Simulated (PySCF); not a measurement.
# doublet [PF3]− at 3 levels

Aim: a comparison of 3 runs (U-r2SCAN/6-311+G**, UB3LYP/6-311+G**, UPBE0/6-311+G**) of doublet [PF3]−. 

Program for the calculation: PySCF 2.14.0.

2 further runs of the same task are left out: 2 that didn't finish. Runs told in other sessions of the task aren't counted.

## 1. The system as given

[PF3]− has 4 atoms, charge -1, and is taken as a doublet. As SMILES of the parent species, `FP(F)F`. Geometry: relaxed at PBE0-D4/def2-TZVP. That shape belongs to the parent species and isn't relaxed for this state.

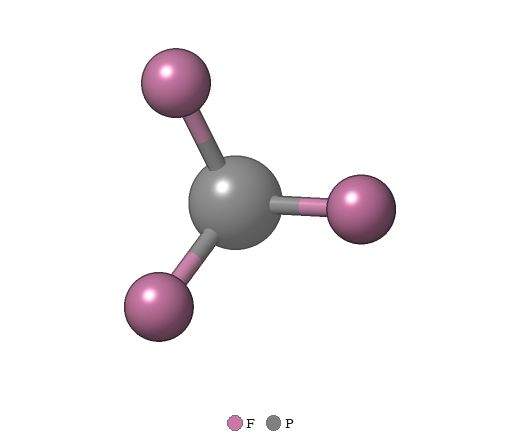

The structure, seen from a chosen angle (fluorine pink, phosphorus grey).

## 2. The energy at U-r2SCAN/6-311+G(d,p) (run 1)

Contents of run.py:

```python
from pyscf import gto, dft

mol = gto.M(
    atom='''
F    0.834400  -0.663200   0.874500
P   -0.297500   0.314600   0.392300
F   -1.061900  -0.696500  -0.536900
F    0.525000   1.045200  -0.730000
''',
    spin=1,
    verbose=4,
    charge=-1,
    max_memory=1860,
    basis='6-311+g**',
)

mf = dft.UKS(mol)
mf.xc = 'r2scan'
mf.conv_tol = 1e-10
mf.grids.level = 5
mf.kernel()
if not mf.converged:
    mf = mf.newton().run(mf.mo_coeff, mf.mo_occ)

etot = mf.e_tot
print('Final energy', etot)
```

Launch:

```sh
OMP_NUM_THREADS=1 python run.py
```

Standard output:

```text
PySCF version 2.14.0

[... 54 lines left out ...]
[... the frontier-level lines of each cycle are left out ...]
[... 3 lines left out ...]
[... 130 lines left out ...]
converged SCF energy = -640.880901391266  <S^2> = 0.7518374  2S+1 = 2.0018366
Final energy -640.8809013912662
```

It took 2.2 min on 1 thread of Arm Neoverse V2, shared host; peak memory 0.55 GiB.

## 3. The energy at UB3LYP/6-311+G(d,p) (run 2)

Contents of run.py:

```python
from pyscf import gto, dft

molecule = gto.M(
    atom='''
F      1.576787    -1.253266     1.652565
P     -0.562194     0.594508     0.741340
F     -2.006700    -1.316194    -1.014594
F      0.992106     1.975142    -1.379500
''',
    max_memory=1860,
    spin=1,
    basis='6-311+g**',
    verbose=4,
    unit='bohr',
    charge=-1,
)

ks = dft.UKS(molecule)
ks.xc = 'b3lyp'
ks.grids.level = 5
ks.conv_tol = 1e-10
ks.kernel()
if not ks.converged:
    ks = ks.newton().run(ks.mo_coeff, ks.mo_occ)

etot = ks.e_tot
print('Final energy', etot)
```

Launch:

```sh
OMP_NUM_THREADS=1 python run.py
```

Standard output:

```text
PySCF version 2.14.0

[... 51 lines left out ...]
[... the frontier-level lines of each cycle are left out ...]
[... 3 lines left out ...]
[... 118 lines left out ...]
converged SCF energy = -641.048967271662  <S^2> = 0.75074406  2S+1 = 2.0007439
Final energy -641.0489672716619
```

It took 56 s on 1 thread of Arm Neoverse V2, shared host; peak memory 0.49 GiB.

## 4. The energy at UPBE0/6-311+G(d,p) (run 3)

Contents of input.py:

```python
from pyscf import gto, dft

mol = gto.M(
    atom='''
F    0.834400  -0.663200   0.874500
P   -0.297500   0.314600   0.392300
F   -1.061900  -0.696500  -0.536900
F    0.525000   1.045200  -0.730000
''',
    spin=1,
    basis='6-311+g**',
    max_memory=1860,
    charge=-1,
    verbose=3,
)

mf = dft.UKS(mol)
mf.xc = 'pbe0'
mf.conv_tol = 1e-10
mf.grids.level = 5
mf.kernel()
if not mf.converged:
    mf = mf.newton().run(mf.mo_coeff, mf.mo_occ)

energy = mf.e_tot
print('E(%s) = %.9f' % ('PBE0', energy))
```

Launch:

```sh
OMP_NUM_THREADS=1 python input.py
```

Standard output:

```text
WARN: HOMO -0.029475295969015 >= LUMO -0.0294752959690151

converged SCF energy = -640.612606305949  <S^2> = 0.75114055  2S+1 = 2.0011402
E(PBE0) = -640.612606306
```

Run time: 60 s. Hardware: 1 thread of Arm Neoverse V2, shared host; peak memory 0.49 GiB.

## 5. Overview of the runs

```
run               level  energy (Eh)  HOMO energy (eV)  LUMO energy (eV)   ⟨S²⟩  wall time
  1  U-r2SCAN/6-311+G**  -640.880901              2.85              3.46  0.752    2.2 min
  2    UB3LYP/6-311+G**  -641.048967              2.53              3.68  0.751       56 s
  3     UPBE0/6-311+G**  -640.612606              2.41              3.73  0.751       60 s
```

## 6. Results

```
                                 quantity          value
                      run 3: total energy  -640.61261 Eh
run 3: HOMO energy (highest over α and β)        2.41 eV
 run 3: LUMO energy (lowest over α and β)        3.73 eV
                              run 3: ⟨S²⟩          0.751
```

Totals of different functionals can't be ranked against each other. In all runs the HOMO lies above zero, from self-interaction, a short basis or an electron that isn't bound. All runs together took 4.1 min, the longest 2.2 min.
